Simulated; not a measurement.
# ClGaH2O: what the fields show

```xyz
5

Ga    0.0142   -0.0242   -0.0314
O    -0.0388   -0.1245    1.7451
H    -0.9268   -0.1682    2.1248
H     1.3640    0.0521   -0.7846
Cl   -1.9022   -0.0165   -1.0417
```

Level of theory: RKS B3LYP/def2-SVP.

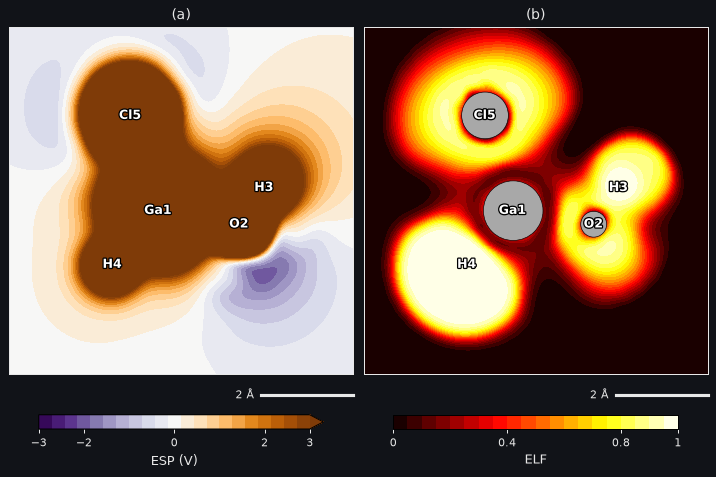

Figure 1. (a) molecular electrostatic potential; (b) ELF on the molecular plane. Grey discs cover the atomic cores in the ELF map.

**What do the fields say about this system?**

- The plane passes through Ga, O, H and Cl nuclei.
- Ga–O (1.78 Å): the ELF peaks at about 0.85 in the valence shell of O, 0.6 Å from its nucleus, and is about 0.25 at the midpoint.
- Ga–Cl (2.17 Å): the ELF peaks at about 0.85 in the valence shell of Cl, 0.8 Å from its nucleus, and is about 0.55 at the midpoint.
- O–H (0.97 Å): the ELF climbs to about 1 towards the hydrogen, as it does in any bond to H (an ordinary covalent bond to hydrogen).
- Ga–H (1.55 Å): the ELF climbs to about 1 towards the hydrogen.
- The ELF also peaks beside O2 and Cl5, away from the bonds: lone-pair regions.
- In this plane, outside the dense part of the molecule, the potential is most negative (−2.0 V) near O2.

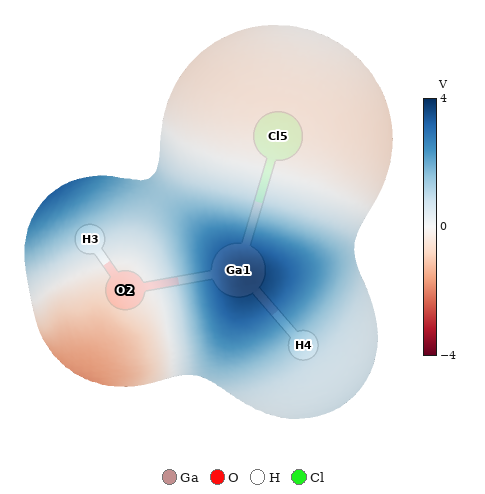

Figure 2. The electrostatic potential painted on the density surface at 0.004 e/bohr³, seen across its widest extent; red is negative and blue positive.

**Which sites attract a positive test charge, and which a negative one?**

A positive charge is drawn to the negative regions and a negative charge to the positive ones. The most negative region (about −1.7 V, or −39 kcal/mol for a unit charge) lies over O2, the most positive (about +3.8 V, or +88 kcal/mol for a unit charge) over Ga1. O2 is a likely acceptor of a hydrogen bond.

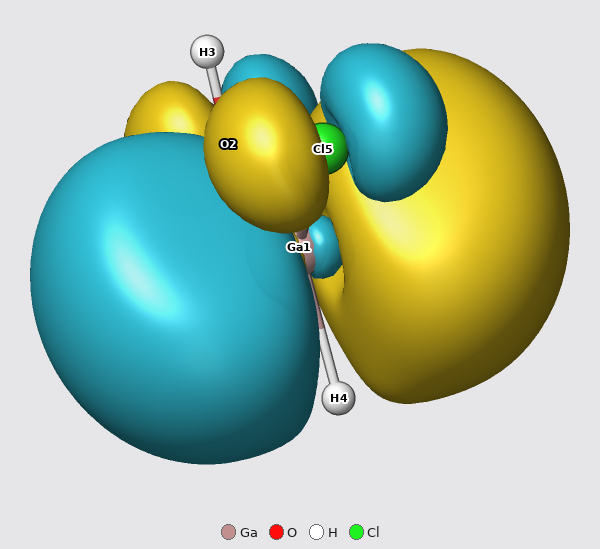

Figure 3. One frontier orbital at ±0.08 Å⁻³ᐟ² (yellow and cyan are the two phases), seen at an oblique angle.

**Which orbital is it: HOMO or LUMO?**

The LUMO, at −1.24 eV. It lies mainly on Ga1 (about 75 %), Cl5 (about 10 %) and O2 (about 10 %); it changes sign across the molecular plane (π type).

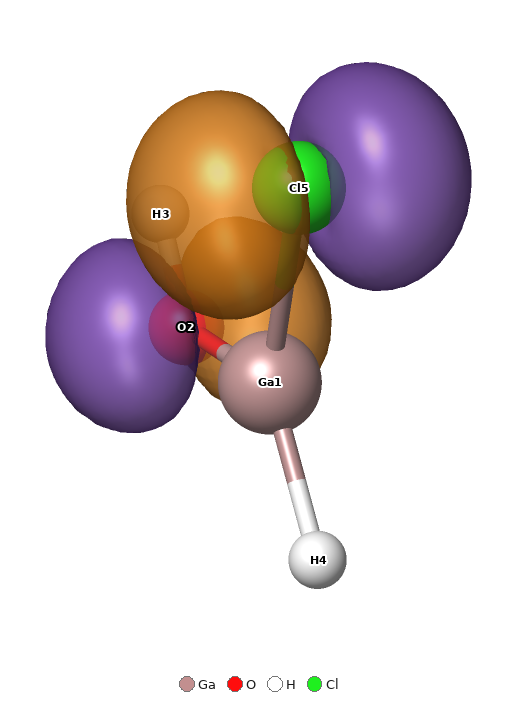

Figure 4. The HOMO−1 at ±0.15 Å⁻³ᐟ² (orange and purple are the two phases), seen at an oblique angle.

**Describe this orbital and give its energy.**

Its weight (Hirshfeld) is mainly on Cl5 (about 50 %), O2 (about 40 %) and Ga1 (about 5 %); it changes sign across the molecular plane (π type). Its energy is −8.52 eV.

Timing: the B3LYP/def2-SVP relaxation behind this (5 atoms in its input) needed 17 s (wall time) on one thread of Arm Neoverse V1, with a peak memory of 0.15 GiB. Launch command: `dft run input.yaml --threads 1 --pin off --max-ram 2048MiB --backend cpu --events-out ev --progress --plain --runs-dir out`. The host was shared with other jobs. The program was a development build.
